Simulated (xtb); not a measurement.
**Geometry relaxation, with input and output: AlSiH$_{3}$O (part 2 of 3)**

Continued. System: AlSiH$_{3}$O. Method: GFN1-xTB (xtb 6.7.1).  The settings are looser than a standard set-up, so the numbers are not reference values.

Geometry of the input (Å):
```
O  -0.9806  -0.6087  -0.1756
Al 0.7017  -1.2699  0.1968
Si -0.1115  1.0349  -0.1016
H  1.5904  -2.4012  0.5562
H  -0.2145  1.6368  -1.4017
H  -0.8722  1.7677  0.9013
```

**The program's output, continued**
```
 iter      E             dE          RMSdq      gap      omega  full diag
   1     -9.5871880 -0.958719E+01  0.155E-01    3.21       0.0  T
   2     -9.5871988 -0.107548E-04  0.887E-02    3.20       1.0  T
   3     -9.5871984  0.426198E-06  0.202E-02    3.20       2.0  T
   4     -9.5871990 -0.641751E-06  0.465E-03    3.20       8.8  T
   5     -9.5871992 -0.168420E-06  0.130E-03    3.20      31.3  T
   6     -9.5871992 -0.188250E-07  0.395E-04    3.20     103.2  T
   7     -9.5871992 -0.389809E-09  0.145E-05    3.20    2806.6  T
   8     -9.5871992 -0.881073E-12  0.122E-06    3.20   33445.8  T
     SCC iter.                  ...        0 min,  0.003 sec
     gradient                   ...        0 min,  0.005 sec
 * total energy  :    -9.5333836 Eh     change       -0.2079292E-02 Eh
   gradient norm :     0.0184802 Eh/α   predicted    -0.1512233E-02 ( -27.27%)
   displ. norm   :     0.2049742 α      lambda       -0.1961014E-02
   maximum displ.:     0.1159636 α      in ANC's #12, #3, #7, ...

........................................................................
.............................. CYCLE    8 ..............................
........................................................................

 iter      E             dE          RMSdq      gap      omega  full diag
   1     -9.5885782 -0.958858E+01  0.161E-01    3.39       0.0  T
   2     -9.5887556 -0.177426E-03  0.812E-02    3.46       1.0  T
   3     -9.5888354 -0.798145E-04  0.352E-02    3.44       1.2  T
   4     -9.5888389 -0.350606E-05  0.135E-02    3.44       3.0  T
   5     -9.5888390 -0.108812E-06  0.306E-03    3.44      13.3  T
   6     -9.5888390 -0.127623E-07  0.792E-04    3.44      51.5  T
   7     -9.5888390 -0.128059E-08  0.375E-05    3.44    1089.6  T
   8     -9.5888390 -0.875033E-11  0.100E-05    3.44    4072.8  T
     SCC iter.                  ...        0 min,  0.002 sec
     gradient                   ...        0 min,  0.005 sec
 * total energy  :    -9.5346529 Eh     change       -0.1269371E-02 Eh
   gradient norm :     0.0148570 Eh/α   predicted    -0.1021703E-02 ( -19.51%)
   displ. norm   :     0.1601500 α      lambda       -0.1038427E-02
   maximum displ.:     0.0887837 α      in ANC's #7, #12, #4, ...

........................................................................
.............................. CYCLE    9 ..............................
........................................................................

 iter      E             dE          RMSdq      gap      omega  full diag
   1     -9.5915973 -0.959160E+01  0.117E-01    3.51       0.0  T
   2     -9.5916143 -0.169171E-04  0.666E-02    3.52       1.0  T
   3     -9.5916178 -0.350838E-05  0.406E-02    3.51       1.0  T
   4     -9.5916246 -0.681211E-05  0.630E-03    3.51       6.5  T
   5     -9.5916246 -0.593869E-07  0.981E-04    3.51      41.6  T
   6     -9.5916246 -0.127031E-08  0.871E-05    3.51     468.8  T
   7     -9.5916246 -0.200409E-10  0.190E-05    3.51    2152.9  T
     SCC iter.                  ...        0 min,  0.001 sec
     gradient                   ...        0 min,  0.003 sec
 * total energy  :    -9.5351076 Eh     change       -0.4546467E-03 Eh
   gradient norm :     0.0067775 Eh/α   predicted    -0.5325296E-03 (  17.13%)
   displ. norm   :     0.0694113 α      lambda       -0.3021167E-03
   maximum displ.:     0.0598022 α      in ANC's #3, #9, #2, ...

   *** GEOMETRY OPTIMIZATION CONVERGED AFTER 9 ITERATIONS ***

------------------------------------------------------------------------
 total energy gain   :        -0.0560253 Eh      -35.1564 kcal/mol
 total RMSD          :         0.6917661 a0        0.3661 Å
 total power (kW/mol):       -16.3438251 (step)-1739.3510 (real)
------------------------------------------------------------------------

 ANCopt (total)                0 d,  0 h,  0 min,  0.085 sec
 optimizer setup                ...        0 min,  0.000 sec (  0.105%)
 model hessian                  ...        0 min,  0.000 sec (  0.147%)
 ANC generation                 ...        0 min,  0.000 sec (  0.113%)
 coordinate transformation      ...        0 min,  0.000 sec (  0.105%)
 single point calculation       ...        0 min,  0.082 sec ( 97.107%)
 optimization log               ...        0 min,  0.001 sec (  0.767%)
 hessian update                 ...        0 min,  0.000 sec (  0.090%)
 rational function              ...        0 min,  0.001 sec (  0.934%)

================
 final structure:
================
6
 xtb: 6.7.1
O           -0.99587213638027       -0.59416778584537       -0.22929838129892
Al           1.23607753043460       -0.84460057176083        0.35086372555276
Si          -0.40867308716208        0.83766314824698       -0.16136568912346
H            1.23021277368016       -2.54368790572070        0.46378594913867
H           -0.19712910588560        1.59020721772282       -1.38239272723177
H           -0.75137597468681        1.71421589735717        0.93372712296269

 Bond Distances (Angstroems)
 ---------------------------
O1-Al2=2.3197        O1-Si3=1.5491        Al2-O1=2.3197        Al2-Si3=2.4078       Al2-H4=1.7028        Si3-O1=1.5491
Si3-Al2=2.4078       Si3-H5=1.4498        Si3-H6=1.4440        H4-Al2=1.7028        H5-Si3=1.4498        H6-Si3=1.4440
 Al H  Rav=1.7028 sigma=0.0000  Rmin=1.7028  Rmax=1.7028     1
 Al O  Rav=2.3197 sigma=0.0000  Rmin=2.3197  Rmax=2.3197     1
 Si H  Rav=1.4469 sigma=0.0029  Rmin=1.4440  Rmax=1.4498     2
 Si O  Rav=1.5491 sigma=0.0000  Rmin=1.5491  Rmax=1.5491     1
 Si Al Rav=2.4078 sigma=0.0000  Rmin=2.4078  Rmax=2.4078     1

 selected bond angles (degree)
 --------------------
Si3-O1-Al2= 73.98              Si3-Al2-O1= 38.20              H4-Al2-O1= 96.95               H4-Al2-Si3=135.14
Al2-Si3-O1= 67.82              H5-Si3-O1=119.88               H5-Si3-Al2=116.24              H6-Si3-O1=120.29
H6-Si3-Al2=115.14              H6-Si3-H5=110.99

 selected dihedral angles (degree)
 ---------------------------------
H4-Al2-O1-Si3=179.40          H5-Si3-O1-Al2=108.45          H6-Si3-O1-Al2=252.95          O1-Si3-Al2-H4=359.15
H5-Si3-Al2-O1=246.50          H5-Si3-Al2-H4=245.65          H6-Si3-Al2-O1=114.23          H6-Si3-Al2-H4=113.38
           -------------------------------------------------
          |                Final Singlepoint                |
           -------------------------------------------------

          ...................................................
          :                      SETUP                      :
          :.................................................:
          :  # basis functions                  30          :
          :  # atomic orbitals                  28          :
          :  # shells                           14          :
          :  # electrons                        16          :
          :  # halogen bonds                     0          :
          :  max. iterations                   250          :
          :  Hamiltonian                  GFN1-xTB          :
          :  restarted?                      false          :
          :  GBSA solvation                  false          :
          :  PC potential                    false          :
          :  electronic temp.          300.0000000     K    :
          :  accuracy                    1.0000000          :
          :  -> integral cutoff          0.2500000E+02      :
          :  -> integral neglect         0.1000000E-07      :
          :  -> SCF convergence          0.1000000E-05 Eh   :
          :  -> wf. convergence          0.2000000E-04 e    :
          :  Broyden damping             0.4000000          :
          :  net charge                          0          :
          :  unpaired electrons                  0          :
          ...................................................

 iter      E             dE          RMSdq      gap      omega  full diag
   1     -9.5916246 -0.959162E+01  0.108E-06    3.51       0.0  T
   2     -9.5916246  0.177636E-14  0.415E-07    3.51   98428.1  T
   3     -9.5916246  0.000000E+00  0.211E-07    3.51  100000.0  T

   *** convergence criteria satisfied after 3 iterations ***

         #    Occupation            Energy/Eh            Energy/eV
      -------------------------------------------------------------
         1        2.0000           -0.7245904             -19.7171
         2        2.0000           -0.5978793             -16.2691
         3        2.0000           -0.5273234             -14.3492
         4        2.0000           -0.5145965             -14.0029
         5        2.0000           -0.4932851             -13.4230
         6        2.0000           -0.4763184             -12.9613
         7        2.0000           -0.4631302             -12.6024
         8        2.0000           -0.3907139             -10.6319 (HOMO)
         9                         -0.2615929              -7.1183 (LUMO)
        10                         -0.1881749              -5.1205
        11                         -0.1673929              -4.5550
        12                         -0.1524787              -4.1492
        13                         -0.0849945              -2.3128
       ...                                ...                  ...
        28                          1.6996042              46.2486
      -------------------------------------------------------------
                  HL-Gap            0.1291210 Eh            3.5136 eV
             Fermi-level           -0.3261534 Eh           -8.8751 eV

 SCC (total)                   0 d,  0 h,  0 min,  0.006 sec
 SCC setup                      ...        0 min,  0.000 sec (  1.242%)
 Dispersion                     ...        0 min,  0.000 sec (  0.480%)
 classical contributions        ...        0 min,  0.000 sec (  0.142%)
 integral evaluation            ...        0 min,  0.002 sec ( 31.160%)
 iterations                     ...        0 min,  0.001 sec ( 12.217%)
 molecular gradient             ...        0 min,  0.003 sec ( 52.008%)
 printout                       ...        0 min,  0.000 sec (  2.533%)

         :::::::::::::::::::::::::::::::::::::::::::::::::::::
         ::                     SUMMARY                     ::
         :::::::::::::::::::::::::::::::::::::::::::::::::::::
         :: total energy              -9.535107584372 Eh    ::
         :: gradient norm              0.006792194698 Eh/a0 ::
         :: HOMO-LUMO gap              3.513560971043 eV    ::
         ::.................................................::
         :: SCC energy                -9.591624642413 Eh    ::
         :: -> electrostatic           0.052248734082 Eh    ::
         :: repulsion energy           0.058008588925 Eh    ::
         :: dispersion energy         -0.001491530884 Eh    ::
         :: halogen bond corr.         0.000000000000 Eh    ::
         :: add. restraining           0.000000000000 Eh    ::
         :: total charge              -0.000000000000 e     ::
         :::::::::::::::::::::::::::::::::::::::::::::::::::::

           -------------------------------------------------
          |                Property Printout                |
           -------------------------------------------------

    * Orbital Energies and Occupations

         #    Occupation            Energy/Eh            Energy/eV
      -------------------------------------------------------------
         1        2.0000           -0.7245904             -19.7171
         2        2.0000           -0.5978793             -16.2691
         3        2.0000           -0.5273234             -14.3492
         4        2.0000           -0.5145965             -14.0029
         5        2.0000           -0.4932851             -13.4230
         6        2.0000           -0.4763184             -12.9613
         7        2.0000           -0.4631302             -12.6024
         8        2.0000           -0.3907139             -10.6319 (HOMO)
         9                         -0.2615929              -7.1183 (LUMO)
        10                         -0.1881749              -5.1205
        11                         -0.1673929              -4.5550
        12                         -0.1524787              -4.1492
        13                         -0.0849945              -2.3128
        14                         -0.0696559              -1.8954
        15                         -0.0532936              -1.4502
        16                         -0.0481667              -1.3107
        17                         -0.0423169              -1.1515
        18                         -0.0209813              -0.5709
        19                         -0.0158728              -0.4319
       ...                                ...                  ...
        28                          1.6996042              46.2486
      -------------------------------------------------------------
                  HL-Gap            0.1291210 Eh            3.5136 eV
             Fermi-level           -0.3261534 Eh           -8.8751 eV

  Mulliken/CM5 charges         n(s)   n(p)   n(d)
     1O    -0.48575 -0.49725   1.653  4.833  0.000
     2Al    0.32960  0.28112   1.678  0.788  0.205
     3Si    0.41807  0.23919   1.173  1.577  0.832
     4H    -0.18336 -0.12722   1.183  0.000  0.000
     5H    -0.03952  0.05118   1.040  0.000  0.000
     6H    -0.03904  0.05298   1.039  0.000  0.000

Wiberg/Mayer (AO) data.
largest (>0.10) Wiberg bond orders for each atom

 ---------------------------------------------------------------------------
     #   Z sym  total        # sym  WBO       # sym  WBO       # sym  WBO
 ---------------------------------------------------------------------------
     1   8 O    2.349 --     3 Si   1.892     2 Al   0.413
     2  13 Al   2.021 --     4 H    0.790     3 Si   0.700     1 O    0.413
     3  14 Si   4.487 --     1 O    1.892     5 H    0.874     6 H    0.874
                             2 Al   0.700     4 H    0.147
     4   1 H    0.967 --     2 Al   0.790     3 Si   0.147
     5   1 H    0.991 --     3 Si   0.874
     6   1 H    0.991 --     3 Si   0.874
 ---------------------------------------------------------------------------

Topologies differ in total number of bonds
Writing topology from bond orders to xtbtopo.mol

 dipole moment from electron density (au)
     X       Y       Z
   1.3960   1.8022   0.2479  total (Debye):    5.828

           -------------------------------------------------
          |                Geometry Summary                 |
           -------------------------------------------------

      molecular mass/u    :       74.0902644
   center of mass at/Å    :        0.0840066      -0.1080033       0.0172953
  moments of inertia/u·Å² :        0.3017086E+02   0.9975330E+02   0.1241926E+03
rotational constants/cm⁻¹ :        0.5587388E+00   0.1689932E+00   0.1357378E+00

 * 3 selected distances

     #   Z          #   Z                                           value/Å
     1   8 O        3  14 Si                                      1.5490506 (max)
     3  14 Si       5   1 H                                       1.4498210
     3  14 Si       6   1 H                                       1.4439594 (min)

 * 2 distinct bonds (by element types)

   Z      Z             #   av. dist./Å        max./Å        min./Å
   1 H   14 Si          2     1.4468902     1.4498210     1.4439594
   8 O   14 Si          1     1.5490506     1.5490506     1.5490506

optimized geometry written to: xtbopt.xyz

           -------------------------------------------------
          | TOTAL ENERGY               -9.535107584372 Eh   |
          | GRADIENT NORM               0.006792194698 Eh/α |
          | HOMO-LUMO GAP               3.513560971043 eV   |
           -------------------------------------------------

------------------------------------------------------------------------
------------------------------------------------------------------------
 total:
 *  cpu-time:     0 d,  0 h,  0 min,  0.111 sec
 * ratio c/w:     0.928 speedup
 SCF:
 *  cpu-time:     0 d,  0 h,  0 min,  0.011 sec
 * ratio c/w:     0.725 speedup
 ANC optimizer:
 *  cpu-time:     0 d,  0 h,  0 min,  0.091 sec
 * ratio c/w:     0.993 speedup
```

**File xtbopt.xyz**
```
6
 energy: -9.535107584372 gnorm: 0.006792194698 xtb: 6.7.1
O           -0.99587213638027       -0.59416778584537       -0.22929838129892
Al           1.23607753043460       -0.84460057176083        0.35086372555276
Si          -0.40867308716208        0.83766314824698       -0.16136568912346
H            1.23021277368016       -2.54368790572070        0.46378594913867
H           -0.19712910588560        1.59020721772282       -1.38239272723177
H           -0.75137597468681        1.71421589735717        0.93372712296269
```

**Standard error**
```
normal termination of xtb
```

**Trajectory as extended XYZ (Å, eV, eV/Å), 9 frames, from step=0 to step=8**
```
6
Properties=species:S:1:pos:R:3 step=0 energy=-257.93897
O    -0.9806   -0.6087   -0.1756
Al    0.7017   -1.2699    0.1968
Si   -0.1115    1.0349   -0.1016
H     1.5904   -2.4012    0.5562
H    -0.2145    1.6368   -1.4017
H    -0.8722    1.7677    0.9013
6
Properties=species:S:1:pos:R:3 step=1 energy=-258.50065
O    -0.9880   -0.6451   -0.1919
Al    0.7548   -1.0880    0.2259
Si   -0.1034    0.9063   -0.0893
H     1.5200   -2.4194    0.5260
H    -0.2316    1.6394   -1.3579
H    -0.8385    1.7665    0.8626
6
Properties=species:S:1:pos:R:3 step=2 energy=-258.94648
O    -0.8891   -0.6658   -0.1858
Al    0.8764   -1.0292    0.2732
Si   -0.2379    0.9083   -0.1217
H     1.4562   -2.5690    0.5091
H    -0.2521    1.6933   -1.3860
H    -0.8403    1.8220    0.8865
6
Properties=species:S:1:pos:R:3 step=3 energy=-259.17997
O    -0.8156   -0.6145   -0.1833
Al    1.0060   -0.9315    0.3071
Si   -0.3565    0.8851   -0.1488
H     1.3728   -2.6730    0.4933
H    -0.2587    1.6825   -1.4081
H    -0.8348    1.8111    0.9151
6
Properties=species:S:1:pos:R:3 step=4 energy=-259.26045
O    -0.8166   -0.6121   -0.2062
Al    1.0406   -0.9105    0.3377
Si   -0.3632    0.9080   -0.1557
H     1.3433   -2.6776    0.4838
H    -0.2698    1.6623   -1.4121
H    -0.8210    1.7895    0.9278
6
Properties=species:S:1:pos:R:3 step=5 energy=-259.36000
O    -0.8601   -0.6031   -0.2413
Al    1.0863   -0.9060    0.3488
Si   -0.3988    0.9030   -0.1723
H     1.3147   -2.6296    0.5019
H    -0.2560    1.6371   -1.4021
H    -0.7729    1.7582    0.9404
6
Properties=species:S:1:pos:R:3 step=6 energy=-259.41658
O    -0.9058   -0.6059   -0.2410
Al    1.1445   -0.8839    0.3688
Si   -0.4208    0.8802   -0.1788
H     1.2826   -2.6025    0.4832
H    -0.2362    1.6333   -1.3897
H    -0.7511    1.7384    0.9329
6
Properties=species:S:1:pos:R:3 step=7 energy=-259.45112
O    -0.9687   -0.6082   -0.2354
Al    1.1844   -0.8751    0.3506
Si   -0.4203    0.8531   -0.1701
H     1.2625   -2.5498    0.4799
H    -0.2036    1.6127   -1.3819
H    -0.7410    1.7269    0.9322
6
Properties=species:S:1:pos:R:3 step=8 energy=-259.46350
O    -0.9959   -0.5942   -0.2293
Al    1.2361   -0.8446    0.3509
Si   -0.4087    0.8377   -0.1614
H     1.2302   -2.5437    0.4638
H    -0.1971    1.5902   -1.3824
H    -0.7514    1.7142    0.9337
```

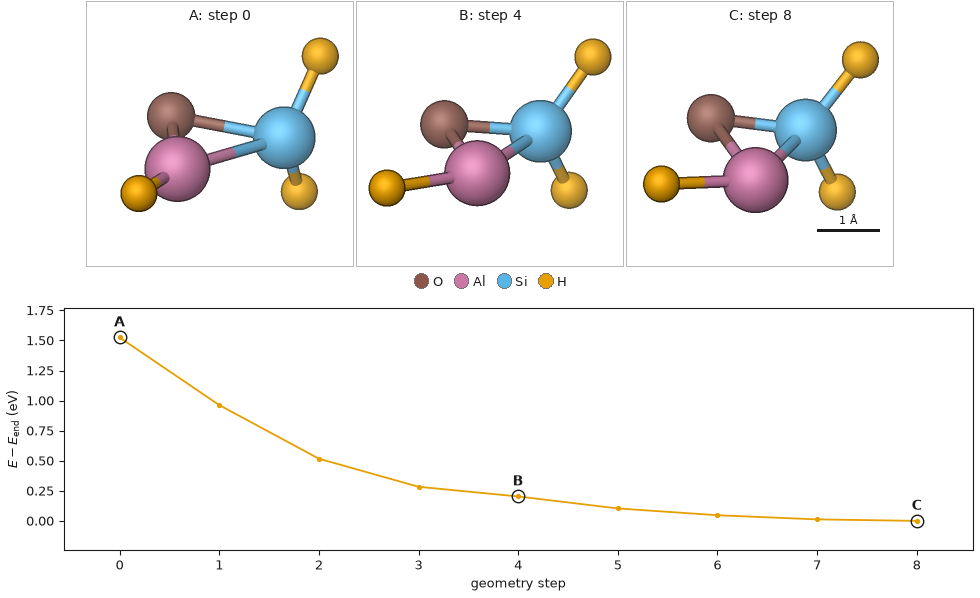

**Figure 1.** Frames of the relaxation (ball-and-stick view, seen at a tilt) above the curves, on which the letters mark them (steps are counted from 0).
